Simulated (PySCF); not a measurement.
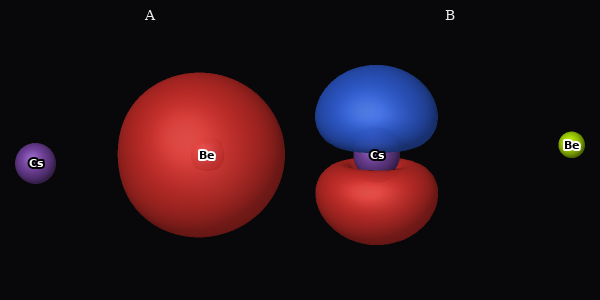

CsBe (charge +1). Two frontier orbitals, each drawn at the value that holds 80 % of its norm (red and blue are the two phases), in no order; of a degenerate pair one member is drawn.

These are results of PySCF 2.14.0, PBE0/jorge-DZP-DKH, spin-free X2C-1e, Gaussian nucleus, at a bond length of 3.791 Å, not measurements.

Label each orbital by symmetry, say whether it is occupied, and order them by energy.

Answer. Orbital B: π, occupied, −19.94 eV; almost wholly on Cs.
Orbital A: σ, occupied, −10.31 eV; mainly on Be (100 %).
